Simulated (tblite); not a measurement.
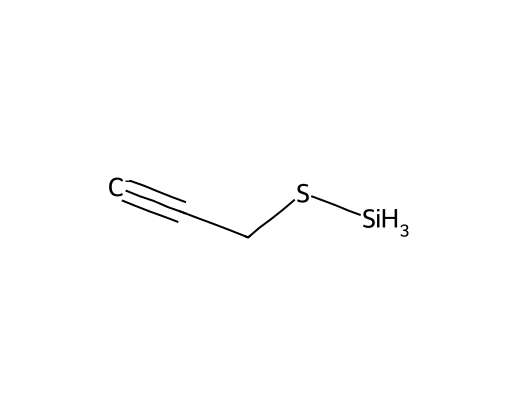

(Drawn from a calculation with tblite.)

Charge −1, singlet.

Q: Give its SMILES.

A: [C-]#CCS[SiH3]

Q: What is the molecular formula?

A: C3H5SSi, charge -1.

Q: An optimisation with GFN2-xTB gave a structure of which point group?

A: C1. Other conformers may differ.

The GFN2-xTB harmonic vibrations run behind this (10 atoms in its input) took 0.38 s of wall time on one thread of Arm Neoverse N1, with a peak memory of 0.18 GiB. The host was shared with other jobs.
